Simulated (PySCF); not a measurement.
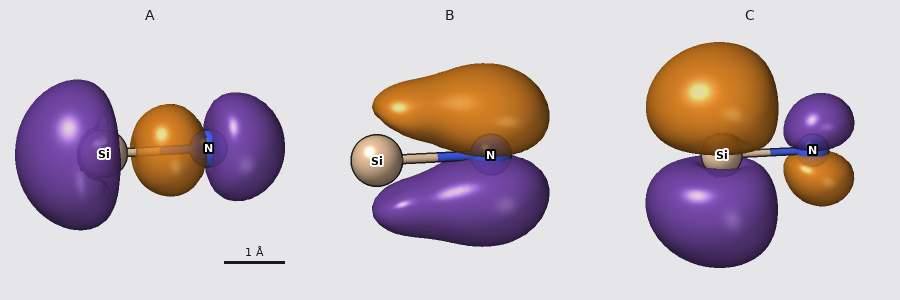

Figure 1: SiN (charge +1, triplet). Three frontier α-spin orbitals, each drawn at the value that holds 80 % of its norm (orange and purple are the two phases), in no order; of a degenerate pair one member is drawn.

The calculation used PySCF 2.14.0, PBE0/def2-SVP, non-relativistic Hamiltonian with scalar-relativistic core potentials where named, at a bond length of 1.803 Å.

> Label each orbital by symmetry, say whether it is occupied, and order them by energy.

Orbital B: π, occupied in this spin, −17.50 eV; mainly on N (85 %).
Orbital A: σ, occupied in this spin, −15.79 eV; shared between the atoms (Si 50 %, N 50 %).
Orbital C: π, empty in this spin, −10.03 eV; mainly on Si (90 %).
